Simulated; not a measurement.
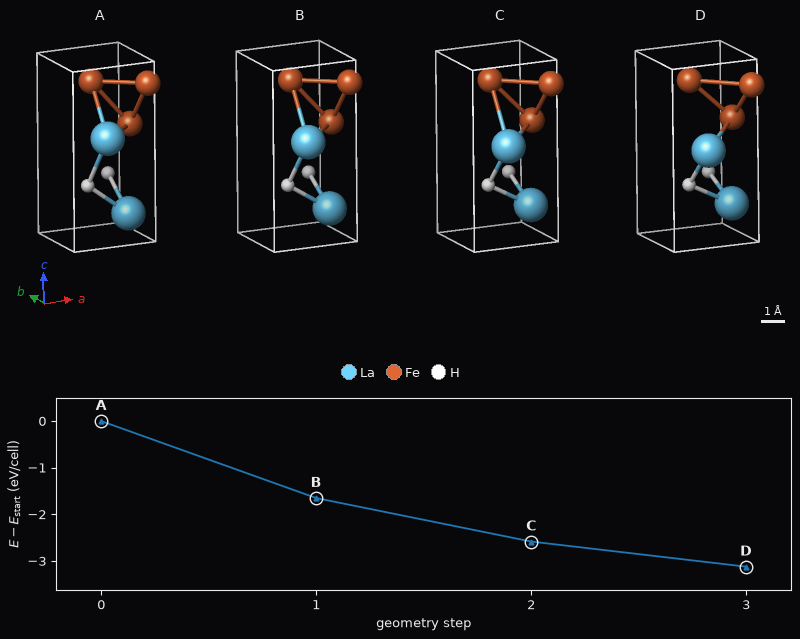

Frames of a relaxation of an interface cell of composition La₂Fe₃H₂, marked on the history of the run. The picture is a ball-and-stick view of the cell of the calculation, reduced to other axes, seen slightly off an axis. Lengths and directions refer to the drawn axes.

The start is a stack structure.

Method: DFT, PAW plane waves, r2SCAN+U.

Input file:
```yaml
crystal:
  lattice:
    - [4.014866, 0.052871, -0.045006]
    - [0.052871, 3.927927, -0.048801]
    - [-0.085228, -0.092414, 8.082875]
  atoms:
    - { symbol: La, position: [0.044858, 0.440956, 0.400167] }
    - { symbol: Fe, position: [0.565696, 0.943969, 0.40152], spin: 4.0 }
    - { symbol: Fe, position: [0.066837, 0.94884, 0.124086], spin: 4.0 }
    - { symbol: Fe, position: [0.523781, 0.453935, 0.133067], spin: -4.0 }
    - { symbol: La, position: [0.402281, 0.844791, 0.876503] }
    - { symbol: H, position: [0.870113, 0.802378, 0.700344] }
    - { symbol: H, position: [0.418174, 0.354509, 0.696463] }
kpoints:
  mp_grid: { grid: [5, 5, 3], shift: [0.5, 0.0, 0.0] }
magnetization:
  spin_polarized: true
scf:
  occupations: { method: fermi_dirac, width: 0.123 }
  lower_state_search: "off"
hamiltonian:
  pseudopotentials: { kind: paw }
  xc: r2scan
  hubbard:
    projectors: all-electron-ortho-atomic
    sites: [{ species: Fe, l: d, u_eff: 5.74 }]
basis:
  ecutwfc: 500
  fft_grid_basis: typed
relax:
  max_steps: 80
  cell: { p_target: 0.0 }
output:
  forces: true
  stress: true
  eigenvalues: true
  populations: true
  elf: true
  write_potential: true
  volumetric_format: npy
  dos:
    e_range: [-12, 8]
    de: 0.05
    projected: { site_lists: { Fe: [Fe], H: [H], La: [La] } }
  bader: false
checkpoint:
  read: saved_state
```

Command:
```bash
dft run input.yaml --threads 2 --pin off --max-ram 4096MiB --backend cpu --events-out ev --progress --plain --runs-dir out
```

What happens along the run?

Answer. The run was cut off at its time limit before the relaxation converged, so the last structure is only a point on the way. La1 moves most relative to the cell: 0.59 Å along −c. By element the largest moves are La 0.59 Å, Fe 0.31 Å, H 0.17 Å. The volume changes by +8.3 %, with a 3.929 → 4.082 Å (+3.9 %), b 4.015 → 4.112 Å (+2.4 %), c 8.084 → 8.227 Å (+1.8 %), α 88.7° → 90.0°, β 88.6° → 89.5°, γ 88.5° → 88.7°. Some distances before and after: Fe3–La5 2.457 → 3.065 Å, Fe4–La5 2.639 → 3.174 Å, La1–Fe4 2.925 → 3.446 Å, La1–H6 2.873 → 2.444 Å. Bond angles that change, for instance: H7–La5–H7 106.8° → 124.2°, La5–H7–La5 106.8° → 124.2°, H6–La5–H6 109.0° → 125.1°. The energy falls by 3.121 eV per cell of the calculation in 3 geometry steps. The largest force component goes from 5 to 0.7 eV/Å. Pressure: 9.95 GPa at the start and 1.25 GPa at the end. The run took 77 min on 2 threads of Arm Neoverse V1, on a shared host, peak memory 1.9 GiB. From step 0 to 1: La atoms move most (0.20 Å), volume +3.8 %, energy −1.650 eV per cell of the calculation. From step 1 to 2: La1 moves most (0.20 Å), volume +2.5 %, energy −0.932 eV per cell of the calculation. From step 2 to 3: La1 moves most (0.20 Å), volume +1.8 %, energy −0.539 eV per cell of the calculation.

```json
{"step": "0", "E − E(0), meV/atom": "0.00", "largest force component, eV/Å": "5.0222", "pressure, GPa": "9.95", "volume, Å³/atom": "18.202"}
{"step": "1", "E − E(0), meV/atom": "-235.73", "largest force component, eV/Å": "2.6231", "pressure, GPa": "4.83", "volume, Å³/atom": "18.895"}
{"step": "2", "E − E(0), meV/atom": "-368.92", "largest force component, eV/Å": "1.3549", "pressure, GPa": "2.40", "volume, Å³/atom": "19.368"}
{"step": "3", "E − E(0), meV/atom": "-445.90", "largest force component, eV/Å": "0.7002", "pressure, GPa": "1.25", "volume, Å³/atom": "19.720"}
```
